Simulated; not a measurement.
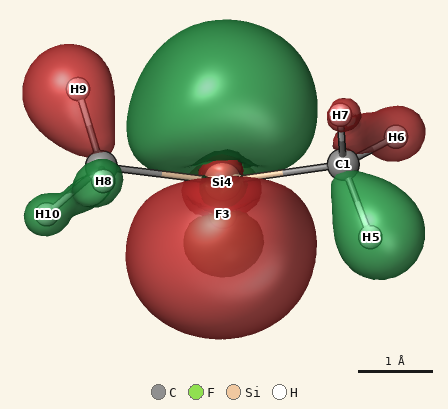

*C$_{2}$H$_{6}$FSi (charge +1). The LUMO at ±0.1 Å⁻³ᐟ² (green and red are the two phases), seen from one side.*

Geometry: PBE0-D3(BJ)/def2-SVP.

These are results of isolated molecule in a Gaussian basis; Kohn-Sham density functional theory, functional PBE0, not measurements.

Input

```
crystal:
  periodic: [false, false, false]
  atoms:
    - symbol: C
      position_ang: [-1.150129, -3.065770, -2.980246]
    - symbol: C
      position_ang: [-1.367933, -1.095513, -0.366826]
    - symbol: F
      position_ang: [0.446311, -3.304460, -0.612326]
    - symbol: Si
      position_ang: [-0.701319, -2.479668, -1.326226]
    - symbol: H
      position_ang: [-0.446530, -2.617653, -3.708616]
    - symbol: H
      position_ang: [-1.043911, -4.160576, -3.049626]
    - symbol: H
      position_ang: [-2.170028, -2.753670, -3.254115]
    - symbol: H
      position_ang: [-1.742098, -0.297520, -1.027927]
    - symbol: H
      position_ang: [-2.224242, -1.468983, 0.228011]
    - symbol: H
      position_ang: [-0.616218, -0.702278, 0.335730]
basis:
  gaussian:
    orbitals: def2-TZVPD
total_charge: 1
hamiltonian:
  xc: pbe0
output: {forces: true, orbitals: {seedname: orbitals}}
```

Run with:

```sh
dft run input.yaml --threads 1 --pin off --max-ram 2610MiB --events-out events.jsonl --progress --plain --runs-dir runs
```

Question: Describe this orbital and give its energy.

Answer: It lies mainly on Si4 (about 65 %), C2 (about 10 %), C1 (about 10 %) and F3 (about 5 %). Its energy is −7.70 eV.

The run behind this (10 atoms in its input) needed 11 s of wall time on one thread of Arm Neoverse V2. The host was shared, so the time is rough. The program was a development build.
